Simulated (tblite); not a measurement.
Run report: C6H22N2Si3, geometry relaxation (part 1 of 2)

System: C6H22N2Si3, SMILES C[SiH](C)N[Si](C)(C)N[SiH](C)C.
Method: GFN2-xTB geometry optimisation, gas phase (tblite 0.8.0).

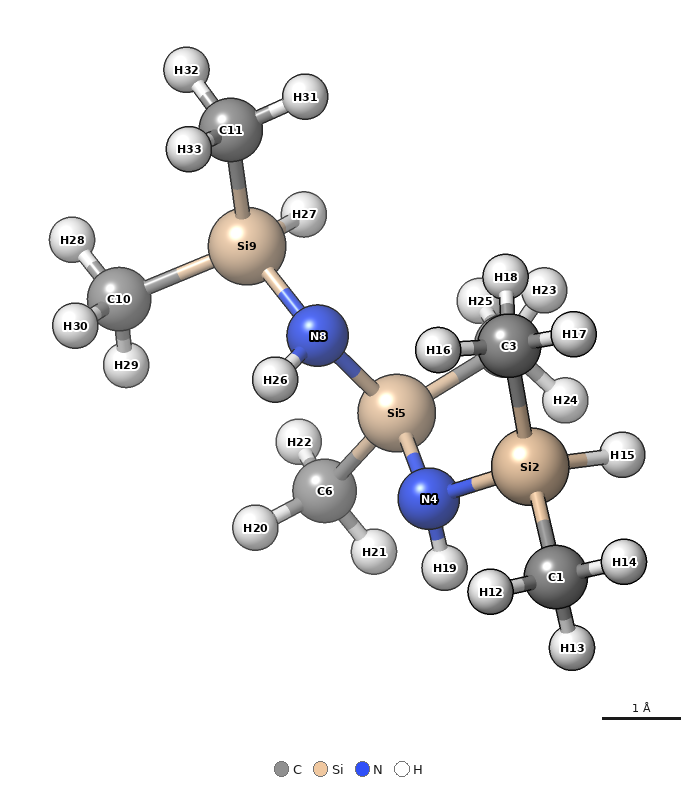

The starting structure (ball-and-stick view, seen at a tilt; atoms are numbered from 1 in the order of the input).

### Input file
```
{"job": {"xc": "GFN2-xTB", "basis": "xTB", "kind": "relax"}, "charge": 0, "multiplicity": 1}
C     -3.573400     2.351900    -0.483900
Si    -2.541100     0.873300    -0.076500
C     -2.200200     0.817700     1.758500
N     -1.136600     0.918500    -1.038400
Si    -0.081100    -0.413600    -0.940900
C      0.912400    -0.390600    -2.534000
C     -0.880800    -2.065800    -0.755300
N      0.824700     0.084700     0.388600
Si     2.220800    -0.793200     0.762500
C      3.697800    -0.076200    -0.085800
C      2.462500    -0.779500     2.601800
H     -3.066900     3.280700    -0.226600
H     -3.824700     2.382100    -1.540900
H     -4.521300     2.331500     0.068100
H     -3.308600    -0.317800    -0.481100
H     -1.571600     1.653800     2.078200
H     -3.144200     0.900900     2.321000
H     -1.724900    -0.116200     2.059400
H     -1.423800     1.041700    -1.989900
H      1.462600     0.556600    -2.641400
H      0.257500    -0.503200    -3.394700
H      1.645100    -1.203300    -2.553600
H     -1.359900    -2.176200     0.235800
H     -1.645000    -2.243500    -1.525400
H     -0.145300    -2.870600    -0.840400
H      0.975600     1.078200     0.328600
H      2.046300    -2.194500     0.335200
H      4.609000    -0.614800     0.199400
H      3.613900    -0.133000    -1.180200
H      3.844800     0.977300     0.186100
H      1.612300    -1.215200     3.119400
H      3.350000    -1.352800     2.882400
H      2.597200     0.242800     2.975700
```

The first line tells a small driver script what to run in tblite; the rest is the geometry in Å.

Launched with:
```bash
OMP_NUM_THREADS=1 python <driver script> task.json out
```

### Log
```
step      E/eV     max force
  0    -956.06722    1.636
  1    -956.23425    0.789
  2    -956.29047    0.524
  3    -956.33825    0.450
  4    -956.40579    0.508
  5    -956.45661    0.496
  6    -956.49872    0.402
  7    -956.53372    0.396
  8    -956.56373    0.475
  9    -956.58911    0.350
 10    -956.60933    0.243
 11    -956.62832    0.266
 12    -956.64808    0.366
 13    -956.66451    0.350
 14    -956.67726    0.202
 15    -956.68841    0.196
 16    -956.69893    0.189
 17    -956.70755    0.223
 18    -956.71175    0.272
 19    -956.71557    0.156
 20    -956.71817    0.127
 21    -956.72421    0.140
 22    -956.72683    0.115
 23    -956.72997    0.114
 24    -956.73226    0.113
 25    -956.73558    0.127
 26    -956.73892    0.124
 27    -956.74185    0.107
 28    -956.74385    0.085
 29    -956.74562    0.082
 30    -956.74772    0.112
 31    -956.75022    0.099
 32    -956.75270    0.097
 33    -956.75489    0.076
 34    -956.75670    0.087
 35    -956.75829    0.098
 36    -956.75965    0.085
 37    -956.76089    0.065
 38    -956.76188    0.069
 39    -956.76254    0.062
 40    -956.76320    0.062
 41    -956.76381    0.065
 42    -956.76446    0.065
 43    -956.76503    0.069
 44    -956.76540    0.044
 45    -956.76564    0.026
 46    -956.76564    0.026
 47    -956.76575    0.023
 48    -956.76616    0.033
 49    -956.76627    0.034
 50    -956.76662    0.027
 51    -956.76681    0.032
 52    -956.76708    0.043
 53    -956.76735    0.044
 54    -956.76772    0.034
 55    -956.76812    0.040
 56    -956.76856    0.046
 57    -956.76898    0.037
 58    -956.76941    0.039
 59    -956.76987    0.035
 60    -956.77030    0.043
 61    -956.77063    0.038
 62    -956.77088    0.030
 63    -956.77110    0.025
 64    -956.77132    0.029
 65    -956.77150    0.032
 66    -956.77166    0.035
 67    -956.77184    0.032
 68    -956.77208    0.031
 69    -956.77238    0.035
 70    -956.77265    0.028
 71    -956.77285    0.028
 72    -956.77301    0.029
 73    -956.77321    0.033
 74    -956.77344    0.030
 75    -956.77368    0.027
 76    -956.77390    0.028
 77    -956.77413    0.032
 78    -956.77440    0.033
 79    -956.77467    0.034
 80    -956.77489    0.028
 81    -956.77506    0.023
 82    -956.77523    0.029
 83    -956.77541    0.035
 84    -956.77559    0.032
 85    -956.77576    0.022
 86    -956.77593    0.036
 87    -956.77609    0.036
 88    -956.77621    0.021
 89    -956.77629    0.016
 90    -956.77637    0.021
 91    -956.77651    0.042
 92    -956.77676    0.061
 93    -956.77708    0.059
 94    -956.77731    0.030
 95    -956.77741    0.015
 96    -956.77745    0.014
 97    -956.77751    0.022
 98    -956.77759    0.023
 99    -956.77768    0.021
100    -956.77776    0.016
101    -956.77785    0.023
102    -956.77797    0.032
103    -956.77809    0.028
104    -956.77819    0.017
105    -956.77827    0.016
106    -956.77836    0.030
107    -956.77850    0.044
108    -956.77869    0.043
109    -956.77888    0.030
110    -956.77902    0.026
111    -956.77913    0.025
112    -956.77924    0.028
113    -956.77937    0.024
114    -956.77950    0.019
115    -956.77962    0.023
116    -956.77978    0.035
117    -956.77996    0.032
118    -956.78012    0.020
119    -956.78024    0.016
120    -956.78032    0.018
121    -956.78040    0.017
122    -956.78047    0.015
123    -956.78053    0.015
124    -956.78060    0.018
125    -956.78069    0.024
126    -956.78077    0.019
127    -956.78083    0.013
128    -956.78087    0.016
129    -956.78092    0.018
130    -956.78098    0.017
131    -956.78106    0.016
132    -956.78112    0.014
133    -956.78117    0.013
134    -956.78123    0.018
135    -956.78129    0.019
136    -956.78135    0.013
137    -956.78139    0.013
138    -956.78143    0.014
139    -956.78150    0.023
140    -956.78158    0.027
141    -956.78166    0.020
142    -956.78171    0.011
143    -956.78173    0.015
144    -956.78176    0.015
145    -956.78180    0.015
146    -956.78183    0.009
147    -956.78185    0.010
148    -956.78186    0.011
149    -956.78189    0.017
150    -956.78193    0.019
151    -956.78199    0.016
152    -956.78204    0.018
153    -956.78210    0.014
154    -956.78216    0.021
155    -956.78223    0.019
156    -956.78229    0.016
157    -956.78233    0.014
158    -956.78237    0.012
159    -956.78240    0.014
160    -956.78244    0.012
161    -956.78248    0.014
162    -956.78252    0.010
163    -956.78254    0.009
164    -956.78256    0.009
165    -956.78259    0.011
166    -956.78262    0.013
167    -956.78266    0.014
168    -956.78270    0.012
169    -956.78274    0.011
170    -956.78276    0.013
171    -956.78279    0.012
172    -956.78283    0.011
173    -956.78287    0.011
174    -956.78290    0.013
175    -956.78293    0.014
176    -956.78297    0.014
177    -956.78302    0.012
178    -956.78308    0.015
179    -956.78312    0.014
180    -956.78317    0.016
181    -956.78322    0.016
182    -956.78328    0.018
183    -956.78334    0.015
184    -956.78337    0.010
185    -956.78340    0.008
186    -956.78341    0.009
187    -956.78344    0.012
188    -956.78347    0.013
189    -956.78350    0.014
190    -956.78352    0.009
191    -956.78354    0.007
192    -956.78356    0.010
193    -956.78358    0.012
194    -956.78360    0.011
195    -956.78362    0.009
196    -956.78365    0.010
197    -956.78368    0.014
198    -956.78373    0.017
199    -956.78378    0.013
200    -956.78381    0.011
201    -956.78385    0.010
202    -956.78388    0.013
203    -956.78393    0.012
204    -956.78400    0.015
205    -956.78407    0.018
206    -956.78414    0.016
207    -956.78421    0.015
208    -956.78425    0.014
209    -956.78429    0.010
210    -956.78435    0.018
211    -956.78441    0.025
212    -956.78448    0.024
213    -956.78454    0.015
214    -956.78460    0.013
215    -956.78464    0.011
216    -956.78468    0.013
217    -956.78472    0.015
218    -956.78477    0.017
219    -956.78482    0.018
220    -956.78488    0.015
221    -956.78494    0.012
222    -956.78499    0.013
223    -956.78503    0.014
224    -956.78507    0.016
225    -956.78511    0.011
226    -956.78517    0.012
227    -956.78520    0.013
228    -956.78525    0.013
229    -956.78529    0.013
230    -956.78534    0.013
231    -956.78538    0.017
232    -956.78544    0.020
233    -956.78550    0.018
234    -956.78558    0.021
235    -956.78566    0.024
236    -956.78575    0.020
237    -956.78582    0.019
238    -956.78588    0.015
239    -956.78594    0.015
240    -956.78599    0.017
241    -956.78604    0.015
242    -956.78609    0.013
243    -956.78613    0.011
244    -956.78616    0.010
245    -956.78620    0.011
246    -956.78623    0.012
247    -956.78626    0.009
248    -956.78629    0.009
249    -956.78632    0.010
250    -956.78636    0.013
251    -956.78640    0.012
252    -956.78645    0.013
253    -956.78648    0.009
254    -956.78650    0.008
255    -956.78652    0.008
256    -956.78655    0.010
257    -956.78659    0.011
258    -956.78662    0.011
259    -956.78665    0.013
260    -956.78668    0.012
261    -956.78670    0.008
262    -956.78672    0.009
263    -956.78674    0.010
264    -956.78675    0.009
265    -956.78678    0.010
266    -956.78682    0.009
267    -956.78685    0.010
268    -956.78689    0.013
269    -956.78693    0.013
270    -956.78696    0.010
271    -956.78699    0.011
272    -956.78702    0.017
273    -956.78706    0.018
274    -956.78709    0.015
275    -956.78713    0.012
276    -956.78716    0.009
277    -956.78719    0.015
278    -956.78722    0.015
279    -956.78726    0.012
280    -956.78729    0.013
281    -956.78732    0.016
282    -956.78736    0.018
283    -956.78739    0.014
284    -956.78742    0.009
285    -956.78745    0.007
286    -956.78747    0.010
287    -956.78749    0.008
288    -956.78750    0.005
289    -956.78751    0.007
290    -956.78753    0.008
291    -956.78754    0.009
292    -956.78755    0.007
293    -956.78756    0.007
294    -956.78757    0.007
295    -956.78758    0.006
296    -956.78760    0.008
297    -956.78761    0.009
298    -956.78763    0.009
299    -956.78764    0.008
300    -956.78766    0.008
301    -956.78768    0.008
302    -956.78769    0.008
303    -956.78770    0.009
304    -956.78772    0.009
305    -956.78774    0.009
306    -956.78776    0.008
307    -956.78778    0.011
308    -956.78780    0.013
309    -956.78782    0.010
310    -956.78784    0.008
311    -956.78787    0.011
312    -956.78789    0.013
313    -956.78792    0.013
314    -956.78795    0.015
315    -956.78798    0.012
316    -956.78802    0.017
317    -956.78805    0.015
318    -956.78809    0.013
319    -956.78812    0.011
320    -956.78815    0.020
321    -956.78820    0.029
322    -956.78827    0.031
323    -956.78837    0.029
324    -956.78847    0.026
325    -956.78858    0.021
326    -956.78870    0.027
327    -956.78888    0.032
328    -956.78909    0.040
329    -956.78936    0.035
330    -956.78952    0.050
331    -956.78991    0.040
332    -956.79028    0.040
333    -956.79131    0.058
334    -956.79170    0.056
335    -956.79222    0.061
336    -956.79284    0.066
337    -956.79321    0.058
338    -956.79373    0.042
339    -956.79432    0.060
340    -956.79489    0.055
341    -956.79535    0.066
342    -956.79569    0.043
343    -956.79611    0.044
344    -956.79659    0.048
345    -956.79708    0.059
346    -956.79771    0.050
347    -956.79821    0.037
348    -956.79873    0.041
349    -956.79915    0.060
```

Run time: the GFN2-xTB geometry optimisation behind this (33 atoms in its input) took 8.4 s on one thread of Arm Neoverse V1. The host was shared with other jobs.
